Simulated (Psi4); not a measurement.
**NiF2 (SMILES [F][Ni][F]): a first try and a second**

Aim: a single-point energy of NiF2 at UMP3/cc-pVDZ (density fitting, density fitting for correlation).

The calculation is run with Psi4 1.11.

### 1 The structure to begin with

NiF2: 3 atoms, total charge 0, spin state triplet. SMILES: `[F][Ni][F]`. Geometry: a GFN2-xTB relaxation, a rough one for these elements and not checked as a minimum.

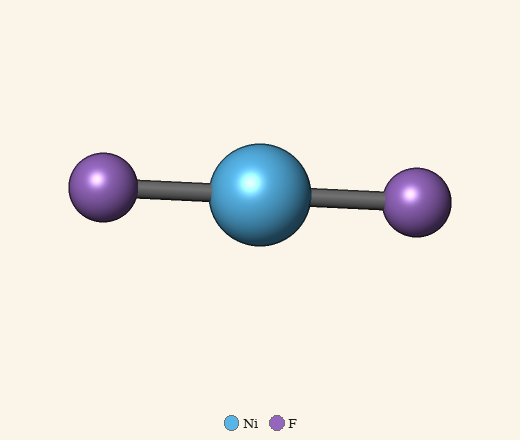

The structure, seen from a chosen angle (nickel blue, fluorine purple).

### 2 Try one

Input file calc.dat:

```
memory 1600 mb

molecule mol {
  1 3
  Ni    -0.000240    -0.000140    -0.000300
  F     -0.016850    -0.020920     1.676500
  F      0.017090     0.021060    -1.676210
  units angstrom
}

set basis cc-pVDZ
set reference uhf
set freeze_core true
set mp_type df

E, wfn = energy('mp3', return_wfn=True)
```

Launch:

```console
$ psi4 -n 1 calc.dat calc.out
```

calc.out:

```text
Psi4 1.11 release

qcelemental.exceptions.ValidationError: Inconsistent or unspecified chg/mult: sys chg: None, frag chg: [1.0], sys mult: None, frag mult: [3]

Printing out the relevant lines from the Psithon --> Python processed input file:
    from psi4.driver.wrapper_database import database, db, DB_RGT, DB_RXN
    from psi4.driver.wrapper_autofrag import auto_fragments
    psi4_io = core.IOManager.shared_object()
    core.set_memory_bytes(1600000000)

--> mol = geometry("""
      1 3
      Ni    -0.000240    -0.000140    -0.000300
      F     -0.016850    -0.020920     1.676500
      F      0.017090     0.021060    -1.676210
      units angstrom

!----------------------------------------------------------------------------------!
!                                                                                  !
!  Inconsistent or unspecified chg/mult: sys chg: None, frag chg: [1.0], sys mult: !
!     None, frag mult: [3]                                                         !
!                                                                                  !
!----------------------------------------------------------------------------------!

    Psi4 run time: 0:00:00.01
```

Run time: 2 s. Hardware: 1 thread of AMD EPYC 7R43 (Zen 3), shared host; peak memory 0.13 GiB.

### 3 Diagnosis

The program refused the input.

The log says `qcelemental.exceptions.ValidationError: Inconsistent or unspecified chg/mult: sys chg: None, frag chg: [1.0], sys mult: None, frag mult: [3]`. The fault: charge and multiplicity as typed don't fit the electron count or the species meant. To mend it: charge 0 in place of 1. That is the species meant; for the charge typed, the multiplicity would have to change.

### 4 Second attempt

Input file calc.inp:

```
memory 1600 mb

molecule geom {
  0 3
  Ni    -0.000240    -0.000140    -0.000300
  F     -0.016850    -0.020920     1.676500
  F      0.017090     0.021060    -1.676210
}

set {
  basis cc-pVDZ
  reference uhf
  freeze_core true
  mp_type df
}

e, wfn = energy('mp3', return_wfn=True)
```

Launch:

```console
$ psi4 -i calc.inp -o calc.out -n 1
```

calc.out:

```text
[...]
  Running in cs symmetry.
[...]
  Nuclear repulsion =  171.860767653778055
[...]
  Multiplicity = 3
[...]
  Nalpha       = 24
  Nbeta        = 22
[...]
    Number of basis functions: 71
[...]
   @DF-UHF iter   1: -1701.74270226881322    7.99333e-01   7.34526e-02 DIIS/ADIIS
[...]
   @DF-UHF iter  18: -1705.83635902654623   -2.50111e-12   2.81635e-09 DIIS
[...]
   @S^2 Observed:                2.008333120E+00
[...]
    Orbital Energies [Eh]
    ---------------------
    Alpha Occupied:
       1Ap  -305.646465     2Ap   -37.994042     3Ap   -33.039603
       1App  -33.006222     4Ap   -33.006222     5Ap   -26.251543
       6Ap   -26.251373     7Ap    -5.039304     8Ap    -3.511254
       2App   -3.425373     9Ap    -3.425373    10Ap    -1.541676
      11Ap    -1.526126    12Ap    -0.863862     3App   -0.863862
      13Ap    -0.828882     4App   -0.760323    14Ap    -0.760323
      15Ap    -0.623574    16Ap    -0.617151     5App   -0.617151
       6App   -0.587970    17Ap    -0.587970    18Ap    -0.580603
    Alpha Virtual:
      19Ap     0.039313     7App    0.075436    20Ap     0.075437
[...]
  @DF-UHF Final Energy: -1705.83635902654623
   => Energetics <=
    Nuclear Repulsion Energy =            171.8607676537780549
    One-Electron Energy =               -2715.9602694091063313
    Two-Electron Energy =                 838.2631427287819861
    Total Energy =                      -1705.8363590265462335
  UHF NO Occupations:
  HONO-2 :   17 Ap 1.9989427
  HONO-1 :   18 Ap 1.0000000
[...]
 Multipole Moments:
 ------------------------------------------------------------------------------------
     Multipole            Electronic (a.u.)      Nuclear  (a.u.)        Total (a.u.)
 ------------------------------------------------------------------------------------
 L = 1.  Multiply by 2.5417464519 to convert [e a0] to [Debye]
 Dipole X            :          0.0007810            0.0001730            0.0009540
 Dipole Y            :         -0.0013925           -0.0001847           -0.0015773
 Dipole Z            :          0.0000000            0.0000000            0.0000000
 Magnitude           :                                                    0.0018433
[...]
	DF-SCS-MP2 Total Energy (a.u.)     : -1706.45963804466419
	DF-SOS-MP2 Total Energy (a.u.)     : -1706.43258486179730
	DF-SCS(N)-MP2 Total Energy (a.u.)  : -1706.22135924824602
[...]
	DF-MP2 Total Energy (a.u.)         : -1706.51374441039729
[...]
	DF-MP3 Total Energy (a.u.)         : -1706.48100594160519
[...]
```

Run time: 25 s. Hardware: 1 thread of AMD EPYC 7R43 (Zen 3), shared host; peak memory 0.97 GiB.

### 5 Outcome

At UMP3/cc-pVDZ (density fitting, density fitting for correlation):

| quantity | value |
| --- | --- |
| total energy | -1706.48101 Eh |
| HOMO energy (Hartree–Fock orbitals) (highest over α and β) | -15.09 eV |
| LUMO energy (Hartree–Fock orbitals) (lowest over α and β) | 1.07 eV |
| correlation energy (11 core orbitals frozen) | -644.6 mEh |
| ⟨S²⟩ of the reference determinant | 2.008 |
